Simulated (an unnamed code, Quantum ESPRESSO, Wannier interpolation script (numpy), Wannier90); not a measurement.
# free-standing square Ru monolayer, spacing 2.904 A: Hall conductivities by two programs, part 2 of 2

The same cell of free-standing square Ru monolayer, spacing 2.904 A goes through two programs. Which numbers are robust?

unnamed code, and Quantum ESPRESSO with Wannier90; PBEsol, plane waves, spinors with spin–orbit coupling; Wannier interpolation.

So far. Step 4 (Interpolation on dense meshes): On the meshes from coarse to fine the spin Hall component z:xy at 300 K reads -0.005, -0.010 and -0.009 (hbar/e) e²/h. The value is small. Step 5 (SCF on spinors, Quantum ESPRESSO): The run ends ferromagnetic, in the typed pattern.

## Step 8: Wannier90

Level of this step: PBEsol plane-wave DFT on spinors with spin-orbit coupling, PseudoDojo norm-conserving fully relativistic potentials; Wannier functions (Wannier90).

The subspace is chosen for smoothness across the zone with the frozen states kept; with no localisation steps the functions are the projections of the trial orbitals on that subspace.

w.win reads:

```
num_wann = 18
num_bands = 81
exclude_bands = 1-8
dis_win_max = 25.37
dis_froz_max = 1.57
dis_num_iter = 100
dis_conv_tol = 1e-7
dis_mix_ratio = 0.8
num_iter = 0
conv_tol = 1e-6
conv_window = 4
num_print_cycles = 50
guiding_centres = true
spinors = true
spn_formatted = true
write_u_matrices = true
begin projections
f=0.000000,0.000000,0.500000:s;p;d
end projections
begin unit_cell_cart
ang
 2.90400000 0.00000000 0.00000000
 0.00000000 2.90400000 0.00000000
 0.00000000 0.00000000 14.00000000
end unit_cell_cart
begin atoms_frac
Ru 0.00000000 0.00000000 0.50000000
end atoms_frac
mp_grid = 5 5 1
begin kpoints
 0.0000000000 0.0000000000 0.0000000000
 0.0000000000 0.2000000000 0.0000000000
 0.0000000000 0.4000000000 0.0000000000
 ... (the rest of the uniform mesh)
end kpoints
```

Started as:

```bash
$ OMP_NUM_THREADS=1 mpirun -n 2 wannier90.x w > wannier90.out
```

The program printed:

```text
[excerpt: banners, tables of k-points and intermediate centres left out]
                                    SYSTEM
                                    ------
                              Lattice Vectors (Ang)
                    a_1     2.904000   0.000000   0.000000
                    a_2     0.000000   2.904000   0.000000
                    a_3     0.000000   0.000000  14.000000
                   Unit Cell Volume:     118.06502  (Ang^3)
                        Reciprocal-Space Vectors (Ang^-1)
                    b_1     2.163631   0.000000   0.000000
[...]
 All done: wannier90 exiting
```

Hardware: 2 MPI ranks of Arm Neoverse V2, shared host.

Read from the output:

- gauge-invariant spread: 18.93 Å²
- diagonal spread: 4.87e-4 Å²
- off-diagonal spread: 11.68 Å²
- total spread: 30.61 Å²

Interpolated by postw90 (geninterp) along a path through the zone, the model misses the run's bands near the Fermi energy by 16 meV r.m.s. (79 meV at most).

## Step 9: Interpolation on dense meshes

The same sums are made on Wannier90's model.

A script takes Wannier90's subspace and gauge as they are, with no iterations of its own, and reads the exact spin matrices. Pairs of states closer than 0.02 eV are damped in the spin and orbital sums (the key broadening serves the optics alone). Meshes are rounded to multiples of the Wannier mesh, and the results are averaged over the point group, which imposes its zeros and equalities. The key l_leaves_out drops the listed p shells from the orbital operator. The cell holds 14.0 Å along the normal, vacuum included. Logs give S/cm of that cell; tables and results give the sheet's conductance, and components with a current or field along the normal have no meaning. The axis is that of the majority spin, which the programs print as a positive magnetization.

berry.in reads:

```
seed = w
model = wannier90
reduce_mesh = true
fermi_energy = -1.42648
temperature = 300
threads = 2
electrons = 8
moments = 0.000 -0.000 2.351
meshes = 55 55 1  120 120 1  180 180 1
outer_window = -5.65 25.37
frozen_window = -5.65 1.57
l_leaves_out = 2  # p shells of the metals
broadening = 0.05
plane = -0.5 -0.5 -0.0  1 0 0  0 1 0
plane_points = 61
node_window = 0.2
node_mesh = 14
```

Started as:

```bash
$ python berry.py berry.in
```

The program printed:

```text
Wannier interpolation of Berry-phase quantities

 bands 81, functions 18, k-points 25 (5 5 1), neighbours 6
 states in the outer window: 72 to 80; frozen: 10 to 14
 subspace: Omega_I = 18.9320 A^2 [...]; least singular value of the projections 1.62e-01; [...]; share on the trial orbitals 0.9844
 total spread 30.6133 A^2
   n      centre (A)                     spread (A^2)
   1    0.0000    0.0000    7.0000     2.3346
   2    0.0000    0.0000    7.0000     2.3859
   3    0.0000    0.0000    7.0000     3.1440
   4    0.0000    0.0000    7.0000     2.7805
   5    0.0000    0.0000    7.0000     2.6466
   6    0.0000    0.0000    7.0000     2.7759
[...]
sums are averaged over 16 operations of the point group (8 with time reversal)
 Fermi level of the model for 8 electrons at 300 K: -1.4364 eV (-10 meV from the typed one)
 model ready after 1 s

 anomalous Hall conductivity at the Fermi level (S/cm)
   mesh            T = 0: yz          zx          xy    |  T: yz          zx          xy       seconds   points summed
   55   55    1          0.0         0.0       -73.2  |         0.0         0.0       -86.2       0.7      3025
  120  120    1          0.0         0.0       -72.2  |         0.0         0.0       -86.2       0.5      2275
  180  180    1          0.0         0.0       -75.1  |         0.0         0.0       -86.1       1.1      4750
 mesh 55 55 1: spin Hall z:xy x:yz y:zx       3.3       0.6      15.9; orbital     518.0    -252.4     -75.6; Nernst   0.000   0.000  -0.620
 mesh 120 120 1: spin Hall z:xy x:yz y:zx       3.4       0.6      15.9; orbital     518.1    -252.2     -75.6; Nernst   0.000   0.000  -0.622
 mesh 180 180 1: spin Hall z:xy x:yz y:zx       3.4       0.6      15.9; orbital     518.0    -252.3     -75.6; Nernst   0.000   0.000  -0.619
 largest part removed by the averaging on the shifted mesh 55 55 1 (noise of model and mesh): ahc 0, shc 0, ohc 3

 at the Fermi level, T = 300 K: states below 8.000, density of states 2.091 /eV a cell
 anomalous Nernst conductivity yz zx xy (A/(m K)):     0.000     0.000    -0.619
 plasma energies xx yy zz (eV):    3.937    3.937    0.000
 spin moment of the model (muB):    0.000    0.000    2.563
 orbital moment about the atoms (muB):   0.0000   0.0000   0.2004
 spin Hall conductivity ((hbar/e) S/cm); rows current, columns field
   x         0.0        0.0        0.0
             0.0        0.0        0.6
             0.0      -15.9        0.0
   y         0.0        0.0       -0.6
             0.0        0.0        0.0
            15.9        0.0        0.0
   z         0.0        3.4        0.0
            -3.4        0.0        0.0
             0.0        0.0        0.0
 orbital (atom-centred) Hall conductivity ((hbar/e) S/cm); rows current, columns field
   x         0.0        0.0        0.0
             0.0        0.0     -252.3
             0.0       75.6        0.0
   y         0.0        0.0      252.3
             0.0        0.0        0.0
           -75.6        0.0        0.0
   z         0.0      518.0        0.0
          -518.0        0.0        0.0
             0.0        0.0        0.0
[...]
curvature map on 61 x 61 points: largest |Omega| x y z (A^2)        0.0        0.0        8.1

 touching points of neighbouring bands within 0.2 eV: 16 found (0 s; the search isn't exhaustive)
    k (fractional)              lower band  E-EF (eV)  Chern number
  -0.1282   0.1538   0.0000        9       0.148 line or unresolved
   0.1538  -0.1282   0.0000        9       0.148 line or unresolved
  -0.0408   0.0886   0.0000        8      -0.048 line or unresolved
   0.0885  -0.0408   0.0000        8      -0.048 line or unresolved
  -0.0553  -0.0801   0.0000        8      -0.048 line or unresolved
   0.2909   0.2908   0.0000        8       0.051 line or unresolved
  -0.1276  -0.1542   0.0000        9       0.147 line or unresolved
   0.1445   0.1410   0.0000        9       0.152 line or unresolved
   0.0898  -0.3491   0.0000        8       0.013 line or unresolved
  -0.3491   0.0898   0.0000        8       0.013 line or unresolved
  -0.2704  -0.3382   0.0000        8       0.084 line or unresolved
  -0.3382  -0.2704   0.0000        8       0.084 line or unresolved
   0.3246  -0.2731   0.0000        8       0.072 line or unresolved
  -0.2731   0.3246   0.0000        8       0.072 line or unresolved
  -0.2677  -0.4896   0.0000        8       0.156 line or unresolved
  -0.4896  -0.2677   0.0000        8       0.156 line or unresolved

 done after 4 s
```

Wall time 3.9 s (2 threads); peak memory 0.13 GiB; 6.4 s of CPU time.

The model follows the run's bands within 1.5 eV of the Fermi energy to 16 meV r.m.s. and 79 meV at worst, inside the 50 and 400 meV that were set as limits.

On the meshes from coarse to fine the Hall conductance at 300 K reads -0.312, -0.312 and -0.311 e²/h. The last step changes it by under 1 %, so at the Fermi energy the sum has settled for this model.

On the meshes from coarse to fine the spin Hall component z:xy at 300 K reads 0.012, 0.012 and 0.012 (hbar/e) e²/h. The value is small.

## Step 10: Side by side

Potentials: norm-conserving in the unnamed code, norm-conserving in Quantum ESPRESSO (the same PseudoDojo files). Cutoffs 910 and 966 eV, self-consistent meshes 7×7×1 and 7×7×1, smearing 0.05 and 0.05 eV.

```
                                              quantity  unnamed  Quantum ESPRESSO
                          Hall conductivity, xy (e²/h)   -0.361            -0.311
                spin Hall conductivity ((hbar/e) e²/h)   -0.009             0.012
miss along the path near the Fermi energy, r.m.s. (eV)  0.01677            0.0155
```

The runs together. Anomalous Hall conductivity against shift of the Fermi energy, zero at the neutral filling:

```
shift of the Fermi energy (eV)  unnamed (e²/h)  Quantum ESPRESSO (e²/h)
                          -1.4         0.0800                   0.0370
                          -1.2         -0.972                   -0.927
                          -1.0          -1.85                    -1.80
                          -0.8          -3.49                    -3.52
                          -0.6          -2.71                    -2.70
                          -0.4          -1.79                    -1.71
                          -0.2          -1.02                    -1.01
                           0.0         -0.361                   -0.311
                           0.2         -0.033                    0.033
                           0.4          0.237                    0.242
                           0.6           1.17                     1.15
                           0.8           1.50                     1.46
                           1.0          0.948                     0.85
                           1.2          0.239                    0.252
                           1.4         0.0830                   0.0880
```

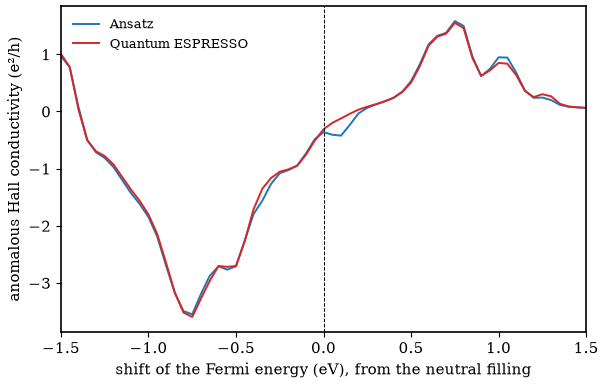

Anomalous Hall conductivity, plotted against shift of the Fermi energy.

## Step 11: Size in conductance quanta

The log gives -86.1 S/cm for a cell 14.00 Å high. A sheet's conductance is that value times the height: -86.1 S/cm × 14.00×10⁻⁸ cm = -1.205×10⁻⁵ S. One quantum is e²/h = 3.874×10⁻⁵ S, so the sheet carries -0.311 e²/h, whatever the vacuum.

## Step 12: Results

```yaml
hall_conductivity_xy_dft: -0.361 e²/h
hall_conductivity_xy_quantum_espresso: -0.311 e²/h
spin_hall_conductivity_dft: -0.009 (hbar/e) e²/h
spin_hall_conductivity_quantum_espresso: 0.012 (hbar/e) e²/h
```

**Reading.** The Hall conductivities, -0.361 and -0.311, differ by 14 % of the larger. At the Fermi energy the spin Hall values are small in both programs, -0.009 and 0.012. A shift of the Fermi energy by ±0.1 eV moves the largest component of the unnamed-code model between -0.733 and -0.361 e²/h, so doping, disorder or another functional can change it much. Over the scan the two curves (xy) lie furthest apart at a shift of 0.10 eV (-0.422 against -0.122), which is 8.3 % of the larger curve's peak. Both models are summed by one script on like meshes, so this tests the states and the Wannier functions, not the sum. The spin operators differ too: projected for the unnamed code, exact for Quantum ESPRESSO. The self-consistent runs give net moments of 2.62 and 2.63 μB a cell. In the results only the spin Hall component with the spin along the moments is given; where spin–orbit splittings are small, it also hangs on the damping of close pairs (0.02 eV here). Only the intrinsic part is computed; wherever there are carriers, scattering adds side-jump and skew parts of either sign. The typed magnetic state was kept; it was not shown to be the lowest, and a real sample may order otherwise. The atoms were not relaxed.

[Logs and program files are shortened in this print: banners, set-up blocks, solver, clock and traceback lines can be left out without a mark of their own.]

[Logs are printed without paths, hosts, clocks, repeated set-up lines and the standing remarks that a program may print on its own settings, such as how far it seeks lower states.]

[Hosts, paths, dates, database ids (printed as entryN), source tags and the programs' standing remarks are cut or masked in the printed files.]

[Where a cell is said to come from a database of computed structures, the database is the Materials Project.]

[Lattice constants of own cells that a recipe calls measured were typed without a cited source.]

[This study's Quantum ESPRESSO runs used version 7.5.]
